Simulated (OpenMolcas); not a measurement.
# doublet [NH3]+: levels of theory compared

We compute a comparison of 3 runs (UPBE/STO-3G, ROMP2/STO-3G, ROCCSD(T)/STO-3G) of doublet [NH3]+. 

Program for the calculation: OpenMolcas 26.06.

1 further run of the same task is left out (set aside as unsound or not needed).

### 1 The molecule

The species is [NH3]+ (4 atoms), meant as a doublet with charge +1. SMILES of the parent species: `N`. Geometry: relaxed at PBE0-D4/def2-TZVP. That shape belongs to the parent species and isn't relaxed for this state.

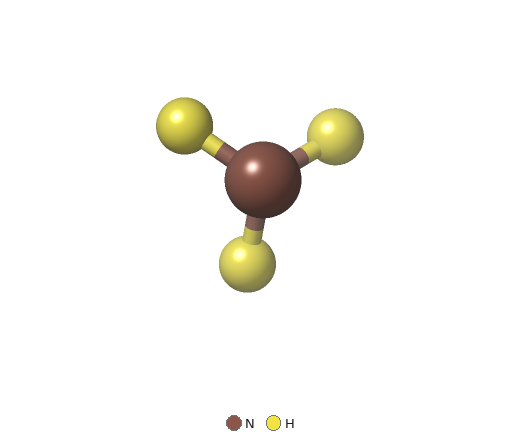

The structure, seen from a chosen angle (nitrogen brown, hydrogen yellow).

### 2 The energy at UPBE/STO-3G (run 1)

The input, input.xyz:

```xyz
4

N     -0.069910     0.249470     0.110930
H      0.490470    -0.301820     0.749180
H     -0.887480    -0.301940    -0.118910
H      0.466920     0.354280    -0.741200
```

The input, run.inp:

```
&gateway
 baslib=$CurrDir
 coord=input.xyz
 basis=STO-3G
 group=NoSym

&seward
 gridinput
 Grid=UltraFine
 End of Grid

&scf
 uhf
 charge=1
 spin=2
 ksdft=PBE
 thresholds=1e-10 1e-07 1e-07 1e-05
 prorbitals=1 1
```

The basis set STO-3G is read from a file made from the Basis Set Exchange's data (not shown).

The run is started by

```sh
$ export MOLCAS_MEM=1860
$ pymolcas run.inp > run.log
```

What it wrote:

```text
--- Start Module: gateway ---
[...]
--- Stop Module: gateway /rc=_RC_ALL_IS_WELL_ ---
--- Start Module: seward ---
[...]
      Basis functions            8
--- Stop Module: seward /rc=_RC_ALL_IS_WELL_ ---
--- Start Module: scf ---
[...]
       Convergence after  13 Iterations
[...]
::    Total KS-DFT energy                             -55.3818834758
[...]
      Total spin, S                                     0.5008987325
[...]
      Total electronic charge=    9.000000
      Total            charge=    1.000000
[...]
      Dipole Moment (debye):
      Origin of the operator (angstrom)=   -0.0534    0.1904    0.0847
                   X=  3.6543E-01               Y= -1.3040E+00               Z= -5.7985E-01           Total=  1.4732E+00
      Center of Charge (angstrom)
[...]
--- Stop Module: scf /rc=_RC_ALL_IS_WELL_ ---
[...]
```

It took 3.9 s on 1 thread of Arm Neoverse V2, shared host; peak memory 0.37 GiB.

### 3 A single-point energy at ROMP2/STO-3G (run 2)

input.xyz is that of step 2.

The input, run.inp:

```
>>> EXPORT MOLCAS_PRINT=2

&gateway
  baslib
  $CurrDir
  coord
  input.xyz
  basis
  STO-3G
  group
  NoSym

&seward

&scf
  uhf
  charge
  1
  spin
  2
  thresholds
  1e-10 1e-07 1e-07 1e-05
  prorbitals
  1 1

&rasscf
  fileorb
  $Project.UnaOrb
  spin
  2
  nactel
  1 0 0
  inactive
  4
  ras2
  1
  outorbitals
  Canonical
  orblisting
  Nothing

&caspt2
  ipea
  0.0
  frozen
  1
```

The basis set STO-3G is read from a file made from the Basis Set Exchange's data (not shown).

The run is started by

```sh
$ export MOLCAS_MEM=1860
$ pymolcas run.inp > run.log
```

What it wrote:

```text
--- Start Module: gateway ---
[...]
--- Stop Module: gateway /rc=_RC_ALL_IS_WELL_ ---
[...]
      Basis functions            8
[...]
       Convergence after  15 Iterations
[...]
::    Total SCF energy                                -55.1738372883
[...]
      Total spin, S                                     0.5036926249
[...]
--- Start Module: rasscf ---
[...]
      Number of active orbitals                  1
[...]
      Spin quantum number                      0.5
[...]
      Active orbitals                            1
[...]
      Number of CSFs                             1
[...]
      Number of root(s) required                 1
[...]
      Convergence after  4 iterations
[...]
      printout of CI-coefficients larger than  0.05 for root  1
      energy=     -55.171911
      conf/sym  1     Coeff  Weight
             1  u   1.00000 1.00000
      Natural orbitals and occupation numbers for root  1
      sym 1:   1.000000
      ************************************************************************************************************************
      *                                                    Final results                                                     *
[...]
::    RASSCF root number  1 Total energy:    -55.17191074
[...]
      Total electronic charge=    9.000000
      Total            charge=    1.000000
[...]
      Dipole Moment (debye):
      Origin of the operator (angstrom)=   -0.0534    0.1904    0.0847
                   X=  3.6074E-01               Y= -1.2873E+00               Z= -5.7241E-01           Total=  1.4543E+00
      Center of Charge (angstrom)
[...]
--- Stop Module: rasscf /rc=_RC_ALL_IS_WELL_ ---
--- Start Module: caspt2 ---
[...]
 ###    WARNING: User changed nr of frozen orbitals.                         ###
 ###############################################################################
[...]
      E2 (Variational):          -0.0425966213
      Total energy:             -55.2145073572
[...]
      Reference weight:           0.98411
[...]
::    CASPT2 Root  1     Total energy:    -55.21450736
[...]
--- Stop Module: caspt2 /rc=_RC_ALL_IS_WELL_ ---
[...]
```

Run time: 2 s. Hardware: 1 thread of Arm Neoverse V2, shared host; peak memory 0.36 GiB.

### 4 A single-point energy at ROCCSD(T)/STO-3G (run 3)

input.xyz is that of step 3.

The input, run.input:

```
&gateway
baslib=$CurrDir
coord=input.xyz
basis=STO-3G
group=NoSym
&seward
&scf
uhf
charge=1
spin=2
thresholds=1e-10 1e-07 1e-07 1e-05
prorbitals=1 1
&rasscf
fileorb=$Project.UnaOrb
spin=2
nactel=1 0 0
inactive=4
ras2=1
outorbitals=Canonical
orblisting=Nothing
&motra
jobiph
frozen=1
&ccsdt
cct
triples=3
iterations=80
accuracy=1e-08
extrapolation=5 4
```

The basis set STO-3G is read from a file made from the Basis Set Exchange's data (not shown).

The run is started by

```sh
$ export MOLCAS_MEM=1860
$ pymolcas run.input > run.log
```

What it wrote:

```text
--- Start Module: gateway ---
[...]
--- Stop Module: gateway /rc=_RC_ALL_IS_WELL_ ---
[...]
      Basis functions            8
[...]
       Convergence after  15 Iterations
[...]
::    Total SCF energy                                -55.1738372883
[...]
      Total spin, S                                     0.5036926249
[...]
      Number of active orbitals                  1
[...]
      Spin quantum number                      0.5
[...]
      Active orbitals                            1
[...]
      Number of CSFs                             1
[...]
      Number of root(s) required                 1
[...]
      Convergence after  4 iterations
[...]
      printout of CI-coefficients larger than  0.05 for root  1
      energy=     -55.171911
      conf/sym  1     Coeff  Weight
             1  u   1.00000 1.00000
      Natural orbitals and occupation numbers for root  1
      sym 1:   1.000000
      ************************************************************************************************************************
      *                                                    Final results                                                     *
[...]
::    RASSCF root number  1 Total energy:    -55.17191074
[...]
      Total electronic charge=    9.000000
      Total            charge=    1.000000
[...]
      Dipole Moment (debye):
      Origin of the operator (angstrom)=   -0.0534    0.1904    0.0847
                   X=  3.6074E-01               Y= -1.2873E+00               Z= -5.7241E-01           Total=  1.4543E+00
      Center of Charge (angstrom)
[...]
--- Start Module: motra ---
[...]
      *** WARNING: Default frozen orbitals is overwritten by user input.
      *** Default values:   1
[...]
--- Stop Module: motra /rc=_RC_ALL_IS_WELL_ ---
--- Start Module: ccsdt ---
[...]
      Convergence after                    13  Iterations
      Total energy (diff) :     -55.23115971       0.00000001
[...]
 METHOD                       : CCSD+T(CCSD)+<T3(1)WT1>+<T3(1)UT2> = CCSD(T)
[...]
       CCSD     =       -55.2311597063911
[...]
--- Stop Module: ccsdt /rc=_RC_ALL_IS_WELL_ ---
[...]
```

Run time: 2.1 s. Hardware: 1 thread of Arm Neoverse V2, shared host; peak memory 0.37 GiB.

### 5 Overview of the runs

| run | level | integration grid | frozen core orbitals | energy (Eh) | wall time |
| --- | --- | --- | --- | --- | --- |
| 1 | UPBE/STO-3G | UltraFine | – | -55.381883 | 3.9 s |
| 2 | ROMP2/STO-3G | – | 1 | -55.214507 | 2 s |
| 3 | ROCCSD(T)/STO-3G | – | 1 | -55.231314 | 2.1 s |

### 6 Outcome

| quantity | value |
| --- | --- |
| run 3: total energy | -55.23131 Eh |
| run 3: (T) correction | -0.15 mEh |

What this shows: In runs 1, 2, 3 the basis is minimal, so the values are rough. All runs together took 8 s, the longest 3.9 s.
